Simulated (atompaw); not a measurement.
Pseudopotential generation, with input and output: Pm

- system: promethium (Pm, Z = 61), core [Kr] 4d10, reference valence 4f4 5s2 5p6 5d0 6s0 6p0 (an ion of charge +3), valence charge 15.
- method: PAW (atompaw) potential, PBE, scalar-relativistic, made with atompaw 4.2.0.5

## Input file
```
Pm 61
GGA-PBE scalarrelativistic loggrid 2001 logderivrange -7 5 301
6 6 5 4 0 0
6 0 0
6 1 0
5 2 0
4 3 4
0 0 0
c
c
c
c
v
v
c
c
c
v
v
c
c
v
v
3
3.00 2.30 2.00 2.90
n
n
y
-0.9
n
y
-1.5
n
custom polynom2 7 10 vanderbiltortho sinc
bessel
2.60
2.55
2.70
3.00
2.05
3.00
0.70
0.70
```

The lines that ask for output files, and the closing END, are left off the end of the input.

Run as:
```bash
atompaw < Pm.input > Pm.log
```

## The program's output
```
 Completed calculations for Pm (AE)

 Exchange-correlation type: GGA, Perdew-Burke-Ernzerhof

 Radial integration grid is logarithmic
 r0 =   1.1058793E-04 h =   6.7458638E-03   n =      2001 rmax =   8.0000000E+01

 Scalar relativistic calculation

 AEatom converged in  38 iterations
   nz     =  61.00
   delta  =       5.854917641248E-16

 All Electron Orbital energies:
  n  l      occupancy      energy
  1  0      2.0000000E+00 -3.3114835E+03
  2  0      2.0000000E+00 -5.4031943E+02
  3  0      2.0000000E+00 -1.1966339E+02
  4  0      2.0000000E+00 -2.5627489E+01
  5  0      2.0000000E+00 -5.0914917E+00
  6  0      0.0000000E+00 -1.5905273E+00
  2  1      6.0000000E+00 -4.8273101E+02
  3  1      6.0000000E+00 -1.0158426E+02
  4  1      6.0000000E+00 -1.9684776E+01
  5  1      6.0000000E+00 -3.6043918E+00
  6  1      0.0000000E+00 -1.2241425E+00
  3  2      1.0000000E+01 -7.6814014E+01
  4  2      1.0000000E+01 -1.1289556E+01
  5  2      0.0000000E+00 -1.7858503E+00
  4  3      4.0000000E+00 -2.3265149E+00

 Total energy
   Total                    :   -20038.19113309387831

 ---
 Completed calculations for Pm (SC)

 Exchange-correlation type: GGA, Perdew-Burke-Ernzerhof

 Radial integration grid is logarithmic
 r0 =   1.1058793E-04 h =   6.7458638E-03   n =      2001 rmax =   8.0000000E+01

 Scalar relativistic calculation

 SCatom converged in   4 iterations
   nz     =  61.00
   delta  =       8.058396230666E-17

 Valence Electron Orbital energies:
  n  l      occupancy      energy
   5  0      2.0000000E+00 -5.0914917E+00
   6  0      0.0000000E+00 -1.5905273E+00
   5  1      6.0000000E+00 -3.6043918E+00
   6  1      0.0000000E+00 -1.2241425E+00
   5  2      0.0000000E+00 -1.7858503E+00
   4  3      4.0000000E+00 -2.3265149E+00

 Total energy
   Total                    :   -20038.19113307495718
   Valence                  :     -565.86029249433795

 PAW parameters:
       lmax =            3
         rc =    3.0147036244253580
        irc =         1515
   rc_shape =    2.3017175618007055
    rc_vloc =    2.0111996689564395
    rc_core =    2.9147118016843407
   Vloc: truncated form - Vps(r)=A.sin(qr)/r for r<rc
   Projector type: improved polynomial pseudization + Vanderbilt ortho.
   Sinc^2 compensation charge shape zeroed at   2.3017E+00

 Number of basis functions     8
 No.   n  nodes  l      Energy         Cp coeff         Occ
  1    5    4    0   -0.5091492E+01  0.4011111E+01  0.2000000E+01
  2    6    5    0   -0.1590527E+01 -0.2391861E+01  0.0000000E+00
  3    5    3    1   -0.3604392E+01  0.1292389E+02  0.6000000E+01
  4    6    4    1   -0.1224142E+01 -0.1539602E+02  0.0000000E+00
  5    5    2    2   -0.1785850E+01 -0.9236597E+02  0.0000000E+00
  6  999    3    2   -0.9000000E+00 -0.1251523E+02  0.0000000E+00
  7    4    0    3   -0.2326515E+01 -0.3770330E+01  0.4000000E+01
  8  999    1    3   -0.1500000E+01 -0.1735368E+02  0.0000000E+00

 Eigenvalues of overlap operator (in the basis of projectors):
    1       -1.69014974E-04
    2        1.06701907E-01
    3        1.85491083E+00
    4        1.86503904E+00
    5        1.29972165E+03
    6        5.72214540E+03
    7        1.66287240E+05
    8        9.90905579E+07

The overlap operator has at least one negative eigenvalue!
It might be not positive definite...
Program is stopping.
This probably means that your projectors are too similar
or that your PAW basis is incomplete.
Advice: try to change your input parameters (f.i. : reference energies).
```

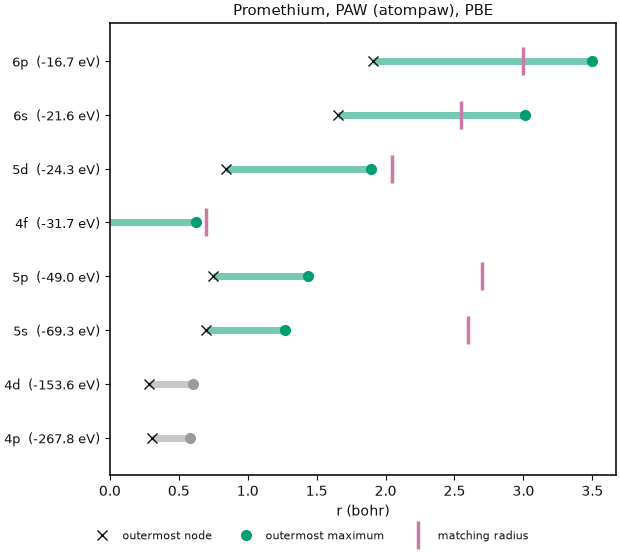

**Figure 1.** Outer shells of the all-electron reference atom: each bar runs from the outermost node (or the nucleus) to the outermost maximum of u(r); the tick is the radius chosen for the pseudo-wave. Shells without a tick have no pseudo-wave of their own. Levels, nodes and maxima are from ld1.x, scalar-relativistic.

- Radii against the shells: 5s: 2.60 bohr, outside the maximum; 5p: 2.70 bohr, outside the maximum; 4f: 0.70 bohr, outside the maximum; 5d: 2.05 bohr, outside the maximum; 6s: 2.55 bohr, between node and maximum; 6p: 3.00 bohr, between node and maximum.

## Outcome

| quantity | value |
| --- | --- |
| outcome | ended with an error |
| hardware | 1 CPU thread, shared host |
| wall time | 16 s |

## Diagnosis

The generator stopped with the message “atompaw: The overlap operator has at least one negative eigenvalue!”. In words: the overlap operator built from these waves and projectors is not positive definite.
